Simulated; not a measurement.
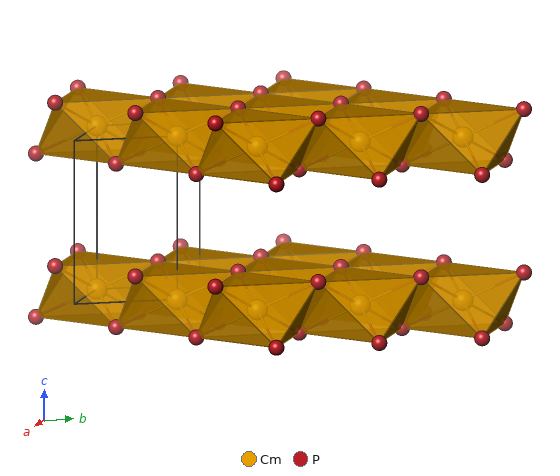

Polyhedra are drawn about Cm (bonds: Cm–P below 3.1 Å); other atoms are plain spheres.

CmP₂ (space group P-3m1, No. 164). Coordinates: the geometry relaxed at fixed volume with DFT PBE+U, scalar-relativistic, plane waves, PAW; the starting structure was generated, so it need not be a known form of this composition.

Question: What figure surrounds each Cm atom, and what does it share with the other drawn polyhedra?

Answer: Cm: CmP6 octahedron, sharing edges with six neighbours.

Question: What is the connectivity of the polyhedra: isolated, groups, chains, layers or framework?

Answer: They form layers of edge-sharing octahedra parallel to (001).

Question: How far apart are the centres of linked polyhedra?

Answer: Centre to centre across a shared edge: 4.35 Å.

The PBE+U fixed-volume relaxation behind this (3 atoms in its input) needed 11 s on 2 threads (processor not recorded). The program was a development build.
